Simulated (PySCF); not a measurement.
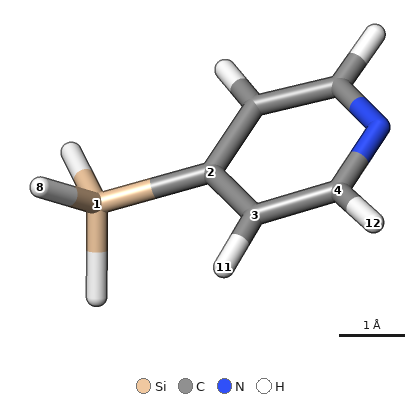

Figure 1. The structure (stick view, seen at a tilt; atoms are numbered from 1 in the order of the input).

## C$_{5}$H$_{7}$NSi: spin–spin coupling calculation

- system: C$_{5}$H$_{7}$NSi, SMILES [SiH3]c1ccncc1
- method: CAM-B3LYP/def2-SVP indirect spin-spin coupling, non-relativistic, gas phase (PySCF 2.14.0)

The geometry comes from this level: GFN2-xTB. Figures and captions count atoms from 1; the log counts them from 0 in places.

## The input
```
{"job": {"kind": "j", "xc": "CAM-B3LYP", "basis": "def2-SVP"}, "charge": 0, "multiplicity": 1}
Si     2.271171     0.126233     0.115329
C      0.386633     0.009127     0.018400
C     -0.405123     1.154536     0.055943
C     -1.782417     1.034263    -0.019568
N     -2.406647    -0.126862    -0.127737
C     -1.665391    -1.220997    -0.162186
C     -0.281658    -1.206862    -0.092916
H      2.633805     0.681647     1.421106
H      2.735360     1.013946    -0.952933
H      2.825332    -1.217269    -0.051194
H      0.050662     2.130157     0.142481
H     -2.422363     1.907310     0.007057
H     -2.211784    -2.151897    -0.250277
H      0.271744    -2.133803    -0.125672
```

The first line tells a small driver script what to run in PySCF; the rest is the geometry in Å.

Hardware: 1 CPU thread, shared host.

Launch command:
```bash
OMP_NUM_THREADS=1 python <driver script> task.json out
```

## Output
```
coarse grid: 12456 points
cycle   1  E = -538.4489011380  dE =  1.195e+00  |g| = 3.149e-01  |ddm| = 4.131e+00
cycle   2  E = -538.4606139913  dE = -1.171e-02  |g| = 2.905e-01  |ddm| = 7.219e-01
cycle   3  E = -538.4781543093  dE = -1.754e-02  |g| = 5.940e-02  |ddm| = 3.149e-01
cycle   4  E = -538.4788105375  dE = -6.562e-04  |g| = 2.820e-02  |ddm| = 7.580e-02
cycle   5  E = -538.4790047940  dE = -1.943e-04  |g| = 6.826e-03  |ddm| = 3.543e-02
cycle   6  E = -538.4790176193  dE = -1.283e-05  |g| = 2.019e-03  |ddm| = 1.093e-02
cycle   7  E = -538.4790187933  dE = -1.174e-06  |g| = 5.269e-04  |ddm| = 2.696e-03
final grid: 116568 points
cycle   8  E = -538.5632031450  dE = -2.415e-05  |g| = 2.559e-03  |ddm| = 2.103e-02
cycle   9  E = -538.5632038305  dE = -6.855e-07  |g| = 2.177e-03  |ddm| = 5.403e-03
cycle  10  E = -538.5632049739  dE = -1.143e-06  |g| = 3.278e-04  |ddm| = 2.298e-03
cycle  11  E = -538.5632049928  dE = -1.891e-08  |g| = 2.056e-04  |ddm| = 4.976e-04
cycle  12  E = -538.5632050026  dE = -9.849e-09  |g| = 2.879e-05  |ddm| = 2.326e-04
cycle  13  E = -538.5632050028  dE = -2.040e-10  |g| = 1.097e-05  |ddm| = 4.259e-05
```

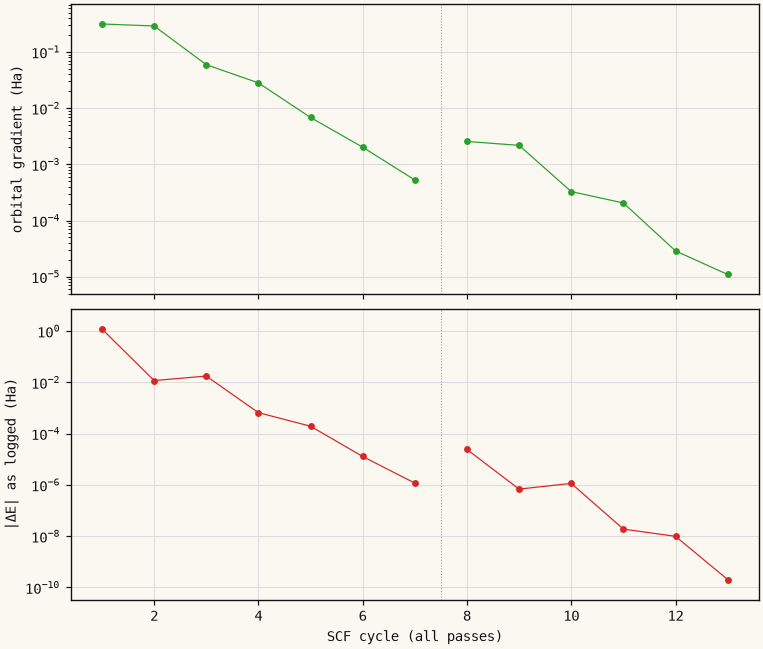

Figure 2. Convergence of the self-consistent field: orbital gradient and size of the energy change against the SCF cycle. The dotted line marks the change from a coarse to the final integration grid. The first 7 cycles use a coarse grid, the final grid takes over at cycle 8, and the field converges after 13 cycles in all.

```
converged SCF energy = -538.5632050028

Indirect spin-spin couplings (Hz)
  i      j    bonds     total        FC       PSO       DSO        SD
  0 Si   1 C    1    -86.770   -86.229     0.968    -0.112    -1.397
  0 Si   2 C    2     -2.131    -2.022    -0.107     0.001    -0.003
  0 Si   3 C    3     -5.418    -5.291    -0.107     0.042    -0.061
  0 Si   4 N    4     -0.809    -0.723    -0.046    -0.019    -0.020
  0 Si   5 C    3     -5.569    -5.593     0.015     0.042    -0.033
  0 Si   6 C    2     -2.433    -2.473     0.062     0.003    -0.024
  0 Si   7 H    1   -174.230  -174.622     0.672    -0.179    -0.101
  0 Si   8 H    1   -174.070  -174.452     0.663    -0.180    -0.102
  0 Si   9 H    1   -173.961  -174.328     0.659    -0.183    -0.108
  0 Si  10 H    3     -4.518    -4.454    -0.056    -0.044     0.036
  0 Si  11 H    4     -0.782    -0.795    -0.173     0.198    -0.011
  0 Si  12 H    4     -0.756    -0.785    -0.154     0.199    -0.016
  0 Si  13 H    3     -4.825    -4.834    -0.003    -0.030     0.042
  1 C    2 C    1    136.962   143.411    -6.725     0.276         -
  1 C    3 C    2     -9.055    -9.316     0.251     0.010         -
  1 C    4 N    3     -8.263    -6.588    -0.394     0.006    -1.287
  1 C    5 C    2     -9.015    -9.280     0.256     0.010         -
  1 C    6 C    1    137.725   144.207    -6.758     0.275         -
  1 C    7 H    2      2.636     2.803    -0.103    -0.064         -
  1 C    8 H    2      2.935     3.118    -0.116    -0.067         -
  1 C    9 H    2      4.792     5.049    -0.178    -0.079         -
  1 C   10 H    2      0.251     1.540    -1.089    -0.201         -
  1 C   11 H    3      6.864     7.074     0.254    -0.464         -
  1 C   12 H    3      6.935     7.144     0.254    -0.463         -
  1 C   13 H    2     -0.143     1.156    -1.096    -0.203         -
  2 C    3 C    1    149.805   156.222    -6.675     0.258         -
  2 C    4 N    2      5.559     5.272    -0.316     0.016     0.588
  2 C    5 C    3     26.817    26.048     0.766     0.004         -
  2 C    6 C    2    -10.728   -10.775     0.039     0.008         -
  2 C    7 H    3      1.933     2.005    -0.072     0.000         -
  2 C    8 H    3      2.100     2.161    -0.094     0.033         -
  2 C    9 H    3      6.094     6.344     0.114    -0.363         -
  2 C   10 H    1    222.378   221.525    -0.148     1.001         -
  2 C   11 H    2      7.859     8.959    -0.780    -0.320         -
  2 C   12 H    4     -3.400    -3.310     0.374    -0.465         -
  2 C   13 H    3      8.191     8.458     0.221    -0.488         -
  3 C    4 N    1    -24.288   -28.880     5.422    -0.094    -0.736
  3 C    5 C    2    -13.380   -13.234    -0.103    -0.043         -
  3 C    6 C    3     26.590    25.842     0.744     0.003         -
  3 C    7 H    4     -1.644    -1.577     0.091    -0.159         -
  3 C    8 H    4     -1.395    -1.335     0.092    -0.152         -
  3 C    9 H    4      1.379     1.525     0.119    -0.265         -
  3 C   10 H    2     -0.436     0.841    -1.015    -0.263         -
  3 C   11 H    1    237.888   237.325    -0.443     1.006         -
  3 C   12 H    3     11.735    12.146     0.214    -0.625         -
  3 C   13 H    4     -2.565    -2.513     0.403    -0.455         -
  4 N    5 C    1    -24.426   -29.104     5.522    -0.094    -0.750
  4 N    6 C    2      5.481     5.212    -0.318     0.016     0.570
  4 N    7 H    5     -0.884    -0.945    -0.030     0.085     0.005
  4 N    8 H    5     -0.729    -0.791    -0.030     0.086     0.007
  4 N   10 H    3     -2.398    -2.554    -0.087     0.217     0.025
  4 N   11 H    2    -11.695   -12.837     1.089     0.122    -0.068
  4 N   12 H    2    -11.657   -12.813     1.104     0.122    -0.070
  4 N   13 H    3     -2.389    -2.548    -0.087     0.218     0.027
  5 C    6 C    1    148.975   155.299    -6.583     0.258         -
  5 C    7 H    4     -0.982    -0.860     0.093    -0.215         -
  5 C    8 H    4     -0.570    -0.441     0.096    -0.225         -
  5 C   10 H    4     -2.630    -2.579     0.403    -0.455         -
  5 C   11 H    3     11.708    12.122     0.212    -0.626         -
  5 C   12 H    1    237.881   237.326    -0.450     1.005         -
  5 C   13 H    2     -0.210     1.042    -0.989    -0.262         -
  6 C    7 H    3      3.490     3.664     0.050    -0.224         -
  6 C    8 H    3      3.989     4.179     0.065    -0.255         -
  6 C    9 H    3      3.023     3.071    -0.182     0.134         -
  6 C   10 H    3      8.331     8.600     0.220    -0.488         -
  6 C   11 H    4     -3.324    -3.230     0.371    -0.465         -
  6 C   12 H    2      8.013     9.097    -0.764    -0.320         -
  6 C   13 H    1    223.707   222.893    -0.181     0.995         -
  7 H    8 H    2      2.098     3.701     0.545    -2.147         -
  7 H    9 H    2      2.557     4.235     0.531    -2.210         -
  7 H   10 H    4     -0.342    -0.546    -0.268     0.473         -
  7 H   13 H    4     -0.899    -0.301     0.293    -0.891         -
  8 H    9 H    2      2.520     4.191     0.525    -2.196         -
  8 H   13 H    4     -0.840    -0.136     0.355    -1.059         -
  9 H   10 H    4     -0.413     0.648     0.535    -1.597         -
  9 H   11 H    5     -0.347     0.178     0.620    -1.145         -
  9 H   12 H    5     -0.192    -0.049     0.409    -0.552         -
  9 H   13 H    4      0.765    -0.022    -0.790     1.577         -
 10 H   11 H    3      3.261     3.379     0.235    -0.353         -
 10 H   12 H    5      0.368     1.022     1.276    -1.930         -
 10 H   13 H    4     -0.276     0.420     1.249    -1.946         -
 11 H   12 H    4     -1.746    -1.008     1.344    -2.082         -
 11 H   13 H    5      0.333     0.988     1.276    -1.931         -
 12 H   13 H    3      3.198     3.314     0.239    -0.355         -
```

## Summary

- outcome: converged
- total energy: −538.563205 hartree
- HOMO: −8.62 eV
- LUMO: 0.15 eV
- dipole moment: 1.86 D
- wall time: 31 s
- peak memory: 0.75 GiB

## Remarks

Settings chosen away from the usual ones: CAM-B3LYP/def2-SVP.

Hardware: one thread of Intel Xeon at 2.6 GHz. The machine was shared with other jobs.
